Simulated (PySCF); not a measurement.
NMR shielding calculation of C₆H₁₂Ge

System: C₆H₁₂Ge, SMILES [GeH3][C@@H]1[C@H]2CCC[C@@H]12.
Method: GIAO mPW1PW91/pcSseg-1 NMR shielding, non-relativistic, IEF-PCM dichloromethane (PySCF 2.14.0).

The geometry comes from this level: GFN2-xTB. Figures and captions count atoms from 1; the log counts them from 0 in places.

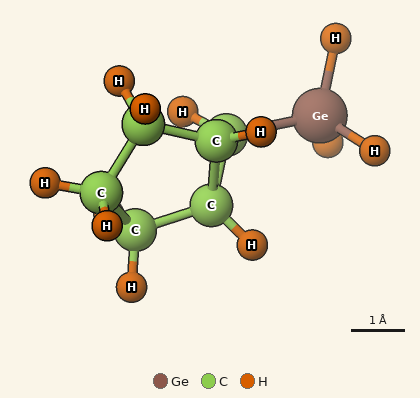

The input geometry (ball-and-stick view, seen at a tilt). Sticks mark near contacts. Bond lengths as drawn: C–C 1.50 to 1.54 Å, C–Ge 1.95 Å, C–H 1.08 to 1.09 Å and Ge–H 1.50 Å.

## Summary

| quantity | value |
| --- | --- |
| outcome | converged |
| total energy | −2312.698265 hartree |
| HOMO | −7.46 eV |
| LUMO | 1.28 eV |
| dipole moment | 1.18 D |
| isotropic shielding, Ge | 1544.2 ppm |
| isotropic shielding, C | 148.8 to 165.3 ppm |
| isotropic shielding, H | 28.1 to 32.2 ppm |
| hardware | 1 CPU thread, shared host |
| wall time | 32 s |
| peak memory | 1.1 GiB |

Spin–orbit coupling is left out, which matters for the heavy atoms.

## Input
```
{"job": {"xc": "mPW1PW91", "basis": "pcSseg-1", "solvent": "dichloromethane", "kind": "nmr", "pop": false}, "charge": 0, "multiplicity": 1}
Ge     2.893174     0.055116    -0.259962
C      0.972659     0.047754    -0.588242
C      0.049709     0.713695     0.393818
C     -1.280402     1.210104    -0.145372
C     -2.184286    -0.032726    -0.152658
C     -1.241967    -1.235502    -0.317229
C      0.073276    -0.777989     0.288734
H      3.542168     1.307978    -0.756111
H      3.164208    -0.043785     1.207010
H      3.580389    -1.094809    -0.925252
H      0.678082     0.116597    -1.630362
H      0.472469     1.224487     1.248891
H     -1.164309     1.607300    -1.156337
H     -1.695037     2.001012     0.479058
H     -2.940246     0.010424    -0.936189
H     -2.697743    -0.108362     0.807342
H     -1.115819    -1.483637    -1.373523
H     -1.630054    -2.118547     0.189771
H      0.513924    -1.389860     1.064773
```

The first line tells a small driver script what to run in PySCF; the rest is the geometry in Å.

Launched with:
```bash
OMP_NUM_THREADS=1 python <driver script> task.json out
```

## The program's output
```
coarse grid: 68160 points
cycle   1  E = -2312.6259270672  dE =  2.754e-01  |g| = 8.889e-01  |ddm| = 3.958e+00
cycle   2  E = -2312.5952016683  dE =  3.073e-02  |g| = 9.186e-01  |ddm| = 1.034e+00
cycle   3  E = -2312.6960624182  dE = -1.009e-01  |g| = 1.013e-01  |ddm| = 6.937e-01
cycle   4  E = -2312.6980077705  dE = -1.945e-03  |g| = 3.460e-02  |ddm| = 1.281e-01
cycle   5  E = -2312.6982576010  dE = -2.498e-04  |g| = 5.861e-03  |ddm| = 3.676e-02
cycle   6  E = -2312.6982649981  dE = -7.397e-06  |g| = 1.045e-03  |ddm| = 6.940e-03
final grid: 144752 points
cycle   7  E = -2312.6982646877  dE = -3.327e-08  |g| = 1.156e-03  |ddm| = 3.398e-03
cycle   8  E = -2312.6982644801  dE =  2.076e-07  |g| = 1.476e-03  |ddm| = 2.572e-03
cycle   9  E = -2312.6982650190  dE = -5.389e-07  |g| = 9.072e-05  |ddm| = 1.363e-03
cycle  10  E = -2312.6982650209  dE = -1.888e-09  |g| = 1.969e-05  |ddm| = 1.151e-04
cycle  11  E = -2312.6982650210  dE = -6.276e-11  |g| = 3.048e-06  |ddm| = 1.743e-05
```

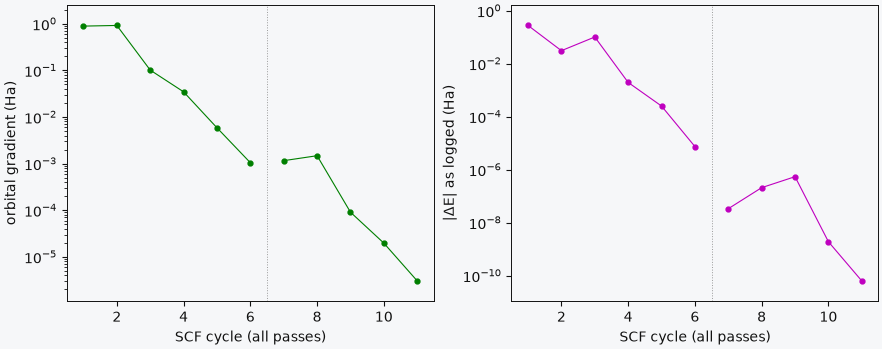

Convergence of the self-consistent field: orbital gradient and size of the energy change against the SCF cycle. The dotted line marks the change from a coarse to the final integration grid. The first 6 cycles use a coarse grid, the final grid takes over at cycle 7, and the field converges after 11 cycles in all.

```
converged SCF energy = -2312.6982650210

GIAO shielding tensors (ppm)
atom      isotropic    diamagn.    paramagn.     s11        s22        s33       span
  0 Ge    1544.216    2753.993   -1209.776   1454.076   1494.311   1684.262    230.186
  1 C      165.292     255.128     -89.836    139.195    155.357    201.324     62.129
  2 C      157.213     250.379     -93.166    112.563    149.697    209.378     96.814
  3 C      151.256     246.601     -95.344    128.939    147.906    176.923     47.984
  4 C      148.818     246.733     -97.914    103.670    165.090    177.694     74.024
  5 C      151.264     246.638     -95.374    128.936    147.942    176.915     47.979
  6 C      157.211     250.487     -93.276    112.572    149.686    209.377     96.805
  7 H       28.138      28.586      -0.448     21.062     23.065     40.287     19.225
  8 H       28.928      29.189      -0.261     21.777     24.958     40.050     18.272
  9 H       28.139      28.583      -0.444     21.064     23.066     40.288     19.224
 10 H       32.190      33.173      -0.982     24.194     32.323     40.054     15.860
 11 H       30.313      33.380      -3.067     22.812     29.261     38.865     16.053
 12 H       30.360      30.337       0.024     24.790     29.150     37.142     12.352
 13 H       29.602      30.066      -0.464     24.579     27.296     36.931     12.352
 14 H       29.947      28.825       1.122     24.498     27.049     38.292     13.794
 15 H       29.582      29.903      -0.321     24.039     28.149     36.557     12.518
 16 H       30.360      30.326       0.034     24.789     29.149     37.142     12.353
 17 H       29.601      30.058      -0.457     24.577     27.295     36.931     12.354
 18 H       30.313      33.394      -3.081     22.811     29.262     38.866     16.055
```

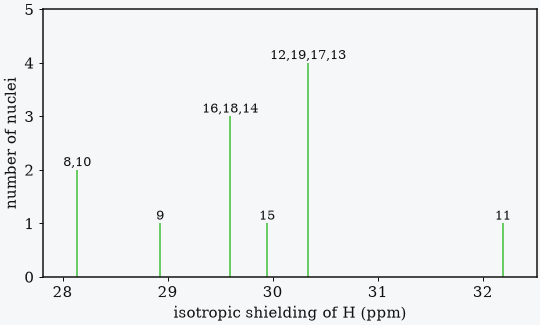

Isotropic shieldings of the hydrogen nuclei in this fixed geometry, labelled by atom number; shielding grows to the right, so chemical shift grows to the left. The least shielded is H8 (28.1 ppm), the most shielded H11 (32.2 ppm).

Hardware: one thread of Arm Neoverse V1. The machine was shared with other jobs.
